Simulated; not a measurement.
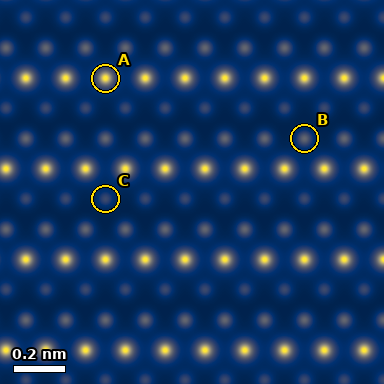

Projected-potential map of PaFeSi (P-6m2, No. 187) along [201]. Computed as the sum of neutral-atom potentials (tabulated electron scattering factors, B = 0.3 Å²) projected along the beam and smoothed by 0.25 Å; brighter is more positive. Structure: coordinates from a relaxation at fixed volume with DFT PBEsol, scalar-relativistic, plane waves, PAW; the starting structure was generated, so it need not be a known form of this composition.

```
Pa Fe Si
1.0
     4.12162    0.00000    0.00000
    -2.06081    3.56943    0.00000
     0.00000    0.00000    3.38780
Pa Fe Si
1 1 1
Direct
  0.00000 0.00000 0.00000
  0.66667 0.33333 0.50000
  0.33333 0.66667 0.50000
```

**Name the elements in each circled column.**

A: Pa (1 Pa per 8.91 Å along the beam; the brightest kind). B: Fe (1 Fe per 8.91 Å along the beam; about 35 % of the brightest peak). C: Si (1 Si per 8.91 Å along the beam; about 20 % of the brightest peak). Brightness is counted from the darkest point of the image.

Timing: a run of the PBEsol fixed-volume relaxation behind this (3 atoms in its input) took 22 s of wall time on 4 threads of Arm Neoverse V1, with a peak memory of 0.54 GiB. The host was shared, and the program was a development build.
